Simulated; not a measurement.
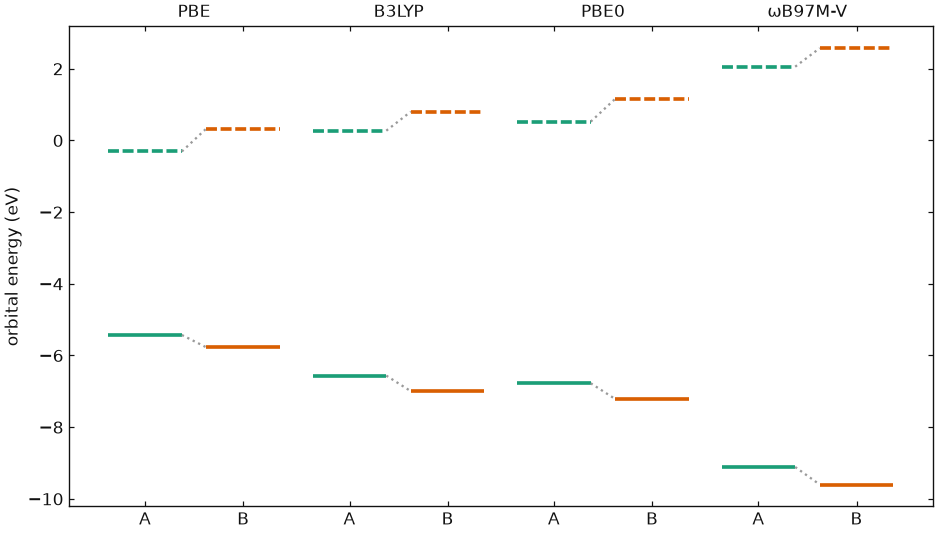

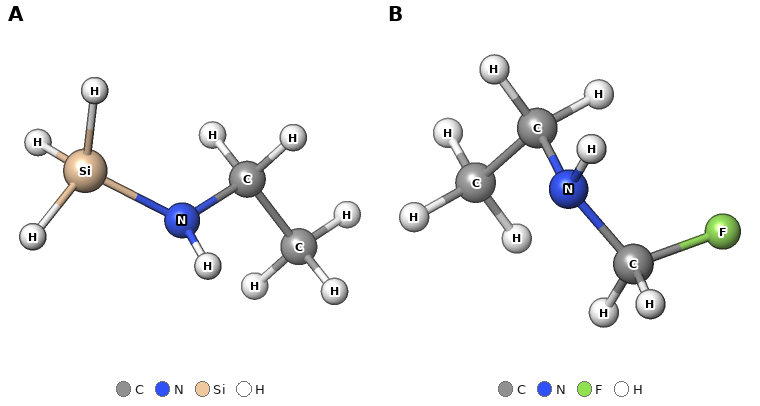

One change: A, C₂H₉NSi (SMILES CCN[SiH3]), becomes B, C₃H₈FN (SMILES CCNCF). SiH₃ on N is replaced by CH₂F (bound through C). HOMO (solid) and LUMO (dashed) computed in def2-TZVPP at PBE0-D4/def2-TZVP geometries, both minima by their frequencies, gas phase. Empty levels above zero depend strongly on the basis.

Q: What does the change do to HOMO and LUMO?

A: PBE: the HOMO falls by 0.34 eV, the LUMO rises by 0.64 eV, and the separation goes from 5.12 to 6.11 eV. B3LYP: the HOMO falls by 0.44 eV, the LUMO rises by 0.53 eV, and the separation goes from 6.83 to 7.80 eV. PBE0: the HOMO falls by 0.44 eV, the LUMO rises by 0.64 eV, and the separation goes from 7.30 to 8.38 eV. ωB97M-V: the HOMO falls by 0.49 eV, the LUMO rises by 0.52 eV, and the separation goes from 11.17 to 12.17 eV.

Q: Do the functionals agree on the effect?

A: They agree on the direction for both levels; the HOMO shift lies between −0.49 and −0.34 eV and the LUMO shift between 0.52 and 0.64 eV, while the separations themselves differ by up to 6.1 eV between functionals.

Note: one conformer of each flexible molecule.
